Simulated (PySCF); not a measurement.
## GaH$_{3}$: single-point calculation

System: GaH$_{3}$.
Method: RKS SPW92 (LDA)/def2-TZVPP, density fitting (PySCF 2.14.0).

The geometry comes from this level: PBE0-D4/def2-TZVP.

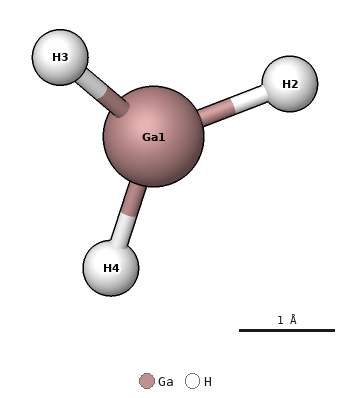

*The input geometry (ball-and-stick view, seen at an oblique angle; atoms are numbered from 1 in the order of the input). Sticks mark near contacts.*

**Input**
```python
import json, numpy as np
from pyscf import gto, scf, dft, mp, cc
EV, BOHR = 27.211386245988, 0.529177210903
mol = gto.M(atom="""
Ga -0.996942 0.345868 -0.762121
H -0.169458 -0.075798 -2.026422
H -0.904987 1.814441 -0.219116
H -1.915269 -0.701087 -0.041109
""", basis="def2-tzvpp", charge=0, spin=0, max_memory=7225, verbose=0)
def mean_field(mol, dm=None):
    mf = dft.RKS(mol, xc="slater,pw").density_fit()
    mf.conv_tol = 1e-9; mf.grids.level = 4
    mf.kernel(dm0=dm)
    if not mf.converged: mf = mf.newton().run(mf.mo_coeff, mf.mo_occ)
    assert mf.converged
    return mf
def d4(mol):
    return 0.0, np.zeros((4, 3))
def energy_and_gradient(mol, dm=None):
    mf = mean_field(mol, dm); e, g = d4(mol)
    return mf, (mf.e_tot + e) * EV, (mf.nuc_grad_method().kernel()[:4] + g) * EV / BOHR
out = {}
mf = mean_field(mol); e = d4(mol)[0]
out.update(energy=(mf.e_tot + e) * EV, converged=True, dispersion=e * EV)
out['s2'] = mf.spin_square()[0]; out['nelec'] = mol.nelec
print(f"Total energy {out['energy']:.6f} eV, <S^2> {out['s2']:.4f}")
json.dump(out, open("out.json", "w"), default=float)
```

Hardware: 4 threads of Arm Neoverse V1, 23 GiB of memory available, shared host.

Command:
```bash
OMP_NUM_THREADS=4 python run.py
```

**The program's output**
```
Total energy -52342.441213 eV, <S^2> 0.0000
```

**Results in brief**

| quantity | value |
| --- | --- |
| outcome | converged |
| total energy | −52342.4412 eV |
| wall time | 1.8 s (CPU time 3.7 s) |
| peak memory | 0.21 GiB |
